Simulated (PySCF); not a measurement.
Run report: C3H4B, frequency calculation

The run: frequency calculation of C3H4B, multiplicity 2. Method and program: N12/pcseg-0, UKS, dispersion D3(0) (PySCF 2.14.0).

The geometry was optimised with N12/pcseg-0 symmetrised. Figures and captions count atoms from 1; the log counts them from 0 in places.

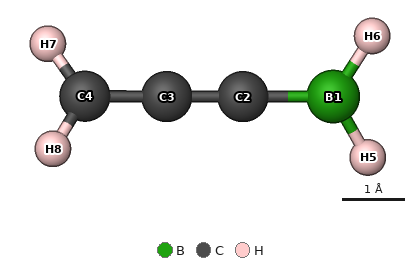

Fig. 1: The structure as given in the input (ball-and-stick view, seen on its broad side; atoms are numbered from 1 in the order of the input). Bond lengths as drawn: B–C 1.48 Å, B–H 1.19 to 1.20 Å, C–C 1.25 to 1.35 Å and C–H 1.08 to 1.09 Å.

**Key numbers**

| quantity | value |
| --- | --- |
| outcome | converged |
| total energy | −141.156988 hartree |
| dispersion energy | −0.002199 hartree |
| basis functions | 44 |
| ⟨S²⟩ | 0.759 |
| zero-point energy | 0.054170 hartree |
| dipole moment | 1.98 D |
| wavenumbers, lowest and highest | 188 and 3229 cm⁻¹ |
| hardware | 1 thread of Arm Neoverse V1, 24 GiB of memory available, shared host |
| wall time | 64 s |
| peak memory | 0.83 GiB |

**Remarks**

Also noted for this run: symmetry number missed.

**The input (input.py)**
```python
from pyscf import gto, dft, symm
from pyscf.hessian import thermo

molecule = gto.M(
    atom='''
B     -0.325794     2.089615    -0.106233
C     -0.098504     0.626986    -0.034362
C      0.094945    -0.606508     0.029207
C      0.301854    -1.933693     0.102453
H     -0.175175     2.671242    -1.141326
H     -0.663013     2.699032     0.862836
H     -0.336025    -2.576195     0.698668
H      1.114097    -2.408917    -0.440151
''',
    max_memory=1860,
    verbose=3,
    charge=0,
    spin=1,
    basis='pcseg-0',
)

myscf = dft.UKS(molecule)
myscf.xc = 'n12'
myscf = myscf.density_fit()
myscf.disp = 'd3zero'
myscf.max_cycle = 100
myscf.kernel()
if not myscf.converged:
    myscf = myscf.newton().run(myscf.mo_coeff, myscf.mo_occ)

e_tot = myscf.e_tot
print('Final energy', e_tot)
hess = myscf.Hessian().kernel()
modes = thermo.harmonic_analysis(molecule, hess)
thermo.dump_normal_mode(molecule, modes)
symm.geom.TOLERANCE = 1e-3  # for the symmetry number
th = thermo.thermo(myscf, modes['freq_au'], 200, 101325)
thermo.dump_thermo(molecule, th)
```

Launch command:
```bash
OMP_NUM_THREADS=1 python input.py
```

**Output**
```
WARN: Even tempered Gaussians are generated as DF auxbasis for  C H B

WARN: HOMO -0.231032821421238 >= LUMO -0.231032821421238

converged SCF energy = -141.15698781358  <S^2> = 0.7593617  2S+1 = 2.0093399
Final energy -141.1569878135801

WARN: DFTD3 does not support analytical Hessian, using finite difference

WARN: Mole.unit (angstrom) is changed to Bohr

Mode                                 0                   1                   2
Irrep
Freq [cm^-1]                      187.8354            195.4214            395.0526
Reduced mass [au]                   3.5302              2.5451              1.0115
Force const [Dyne/A]                0.0734              0.0573              0.0930
Char temp [K]                     270.2533            281.1678            568.3927
Normal mode                   x     y     z       x     y     z       x     y     z
       0   B                 0.11  0.02  0.04   -0.04 -0.00  0.09    0.00 -0.01  0.00
       1   C                -0.16 -0.03 -0.07    0.06  0.00 -0.14   -0.00  0.01 -0.01
       2   C                -0.09 -0.02 -0.04    0.05  0.00 -0.10   -0.00  0.00  0.00
       3   C                 0.09  0.02  0.04   -0.04 -0.00  0.09    0.00  0.01  0.00
       4   H                 0.24  0.09  0.10   -0.14  0.22  0.20   -0.44 -0.07 -0.10
       5   H                 0.23 -0.00  0.10   -0.06 -0.23  0.23    0.46  0.07  0.11
       6   H                 0.19 -0.04  0.08   -0.10  0.14  0.17   -0.32 -0.07 -0.42
       7   H                 0.16  0.10  0.07   -0.06 -0.14  0.19    0.31  0.09  0.40
Mode                                 3                   4                   5
Irrep
Freq [cm^-1]                      406.4580            504.6859            760.8258
Reduced mass [au]                   3.2971              4.8859              3.6969
Force const [Dyne/A]                0.3209              0.7332              1.2608
Char temp [K]                     584.8026            726.1307           1094.6589
Normal mode                   x     y     z       x     y     z       x     y     z
       0   B                -0.00 -0.00 -0.01   -0.01 -0.00  0.01   -0.03  0.21 -0.01
       1   C                 0.09  0.01 -0.12    0.13  0.02  0.08   -0.00  0.01  0.00
       2   C                -0.10 -0.01  0.17   -0.17 -0.03 -0.13    0.01 -0.06  0.00
       3   C                 0.01 -0.00 -0.03    0.03  0.01  0.03    0.02 -0.15  0.01
       4   H                -0.09  0.19  0.08   -0.08 -0.10 -0.06   -0.07  0.26  0.01
       5   H                -0.05 -0.20  0.10   -0.10  0.06 -0.06   -0.01  0.26 -0.03
       6   H                 0.13 -0.20 -0.11    0.17 -0.06  0.11    0.01 -0.17 -0.02
       7   H                 0.05  0.21 -0.16    0.15  0.12  0.11    0.04 -0.17  0.03
Mode                                 6                   7                   8
Irrep
Freq [cm^-1]                      833.5790            841.6444            931.6355
Reduced mass [au]                   1.3624              1.5588              1.4062
Force const [Dyne/A]                0.5578              0.6506              0.7191
Char temp [K]                    1199.3346           1210.9389           1340.4160
Normal mode                   x     y     z       x     y     z       x     y     z
       0   B                -0.00  0.00  0.03    0.01 -0.01 -0.13    0.16  0.03  0.01
       1   C                 0.01  0.00 -0.02   -0.01  0.00  0.12   -0.05 -0.01  0.01
       2   C                -0.03 -0.01 -0.03   -0.01 -0.00 -0.03    0.01  0.00 -0.00
       3   C                 0.09  0.02  0.11    0.02  0.01  0.02    0.00 -0.00 -0.00
       4   H                 0.00 -0.12 -0.04   -0.02  0.50  0.16   -0.57 -0.01 -0.11
       5   H                -0.05  0.11 -0.06    0.12 -0.48  0.22   -0.55 -0.18 -0.10
       6   H                -0.35 -0.06 -0.45   -0.08  0.00 -0.09   -0.00  0.01  0.00
       7   H                -0.36 -0.10 -0.46   -0.07 -0.03 -0.09    0.00 -0.01  0.01
Mode                                 9                  10                  11
Irrep
Freq [cm^-1]                     1051.9129           1174.3379           1306.8319
Reduced mass [au]                   1.4436              1.1799              3.4905
Force const [Dyne/A]                0.9411              0.9587              3.5122
Char temp [K]                    1513.4684           1689.6107           1880.2402
Normal mode                   x     y     z       x     y     z       x     y     z
       0   B                 0.00  0.00  0.00    0.01 -0.08  0.00    0.02 -0.13  0.01
       1   C                -0.02 -0.00  0.01    0.01 -0.06  0.00   -0.02  0.15 -0.01
       2   C                 0.09  0.01 -0.06    0.00 -0.03  0.00   -0.02  0.12 -0.01
       3   C                -0.10 -0.01  0.08   -0.01  0.06 -0.00    0.02 -0.12  0.01
       4   H                -0.00  0.00  0.00   -0.16  0.54  0.32   -0.04  0.08  0.12
       5   H                 0.00  0.00 -0.00   -0.00  0.52 -0.37    0.01  0.07 -0.13
       6   H                 0.23 -0.52 -0.13   -0.03  0.09  0.01    0.12 -0.27 -0.03
       7   H                 0.06  0.54 -0.18   -0.00  0.09 -0.02   -0.03 -0.29  0.06
Mode                                12                  13                  14
Irrep
Freq [cm^-1]                     1488.0286           2013.9784           2618.0211
Reduced mass [au]                   1.3011             11.5956              1.0566
Force const [Dyne/A]                1.6974             27.7111              4.2670
Char temp [K]                    2140.9419           2897.6665           3766.7495
Normal mode                   x     y     z       x     y     z       x     y     z
       0   B                 0.00 -0.02  0.00    0.00 -0.03  0.00   -0.01  0.07 -0.02
       1   C                -0.01  0.05 -0.00   -0.03  0.19 -0.01    0.00 -0.00  0.00
       2   C                -0.00  0.03 -0.00    0.03 -0.21  0.01    0.00 -0.00  0.00
       3   C                 0.02 -0.13  0.01   -0.01  0.04 -0.00   -0.00  0.00 -0.00
       4   H                 0.00 -0.00  0.02    0.01 -0.01  0.01   -0.10 -0.37  0.67
       5   H                -0.00 -0.01 -0.01   -0.00 -0.02 -0.01    0.17 -0.29 -0.48
       6   H                -0.36  0.44  0.21    0.01  0.03  0.00   -0.00  0.00 -0.00
       7   H                 0.21  0.51 -0.26   -0.02  0.03 -0.00    0.00  0.00  0.00
Mode                                15                  16                  17
Irrep
Freq [cm^-1]                     2702.5508           3136.2083           3228.9738
Reduced mass [au]                   1.1264              1.0547              1.1149
Force const [Dyne/A]                4.8474              6.1118              6.8490
Char temp [K]                    3888.3688           4512.3054           4645.7744
Normal mode                   x     y     z       x     y     z       x     y     z
       0   B                 0.03 -0.01 -0.10    0.00 -0.00  0.00   -0.00 -0.00  0.00
       1   C                 0.00  0.00 -0.00   -0.00  0.00 -0.00   -0.00  0.00  0.00
       2   C                -0.00  0.00 -0.00   -0.00  0.00 -0.00   -0.00  0.00  0.00
       3   C                 0.00 -0.00 -0.00    0.02 -0.06 -0.00   -0.07 -0.02  0.06
       4   H                -0.07 -0.28  0.47    0.00  0.00 -0.00    0.00 -0.00 -0.00
       5   H                -0.21  0.39  0.61   -0.00 -0.00  0.00    0.00  0.00  0.00
       6   H                 0.00 -0.00  0.00    0.36  0.35 -0.33    0.43  0.45 -0.41
       7   H                 0.00 -0.00 -0.00   -0.57  0.33  0.38    0.43 -0.26 -0.28
temperature 200.0000 [K]
pressure 101325.00 [Pa]
Rotational constants [GHz] 130.50356 3.82280 3.73692
Symmetry number 1
Zero-point energy (ZPE) 0.05417 [Eh]   142223.914 [J/mol]
                           tot       elec      trans        rot        vib
Entropy [J/mol/K]       263.141      5.763    149.452     89.876     18.050
Cv [J/mol/K]             54.352      0.000     12.472     12.472     29.409
Cp [J/mol/K]             62.667      0.000     20.786     12.472     29.409
Internal energy [J/mol]                      2494.338   2494.338 144613.053
Internal energy [Eh]   -141.10001  -141.15699
Enthalpy [J/mol]                             4157.230   2494.338 144613.053
Enthalpy [Eh]          -141.09937
Gibbs free energy [J/mol]                  -25733.219 -15480.835 141003.102
Gibbs free energy [Eh] -141.11942
```

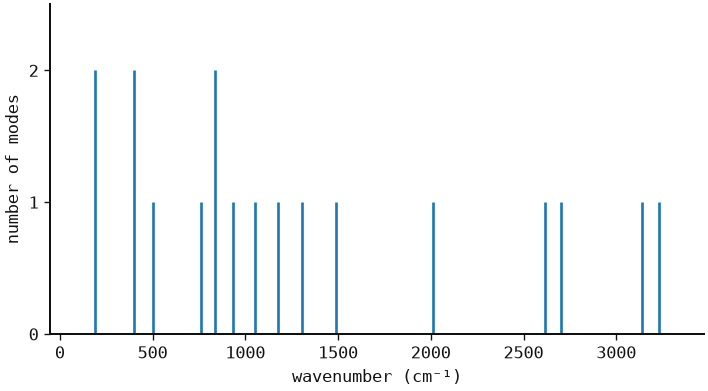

Fig. 2: Harmonic vibrational wavenumbers from the force constants; neighbouring modes closer than 14 cm⁻¹ are counted in one stick. 18 modes from 188 to 3229 cm⁻¹, none imaginary.
